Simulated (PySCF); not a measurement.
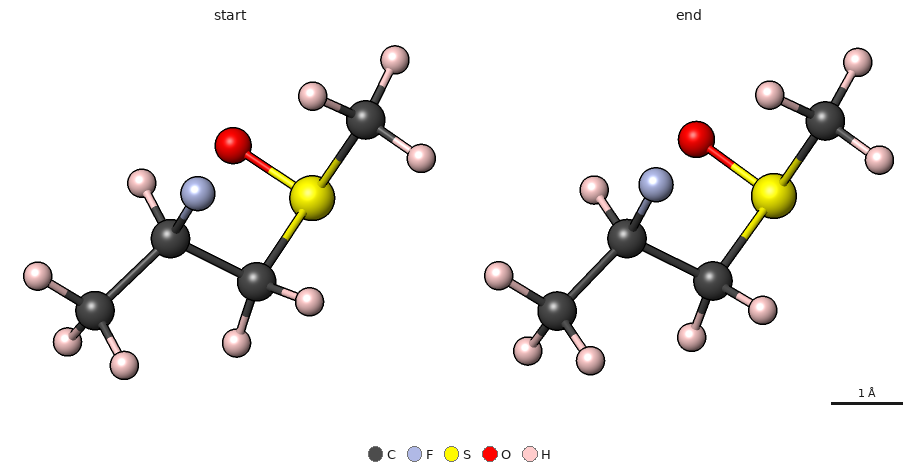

The structure of C₄H₉FOS before (left) and after (right) a relaxation, at one scale.

Style: ball-and-stick. Shown from a free direction.

The start comes from GFN2-xTB.

Method: PySCF, PBE0-D3(BJ)/def2-SVP geometry optimisation, gas phase. 

**What changed between the two?**

After 7 geometry steps the energy has fallen by 0.126 eV. The largest force component goes from 2.3 to 0.0049 eV/Å. The largest moves after the best rigid fit, 0.20 Å, are those of F and H atoms. By element the largest moves are H 0.20 Å, F 0.20 Å, O 0.11 Å, C 0.09 Å, S 0.07 Å. Near-neighbour distances that change, for instance: O–S 1.464 → 1.506 Å, C–S 1.874 → 1.841 Å, C–S 1.844 → 1.813 Å, C–H 1.084 → 1.100 Å. Bond angles that change, for instance: C–S–C 96.4° → 99.2°, S–C–H 107.2° → 105.1°. The run took about 120 core-seconds on a shared host.
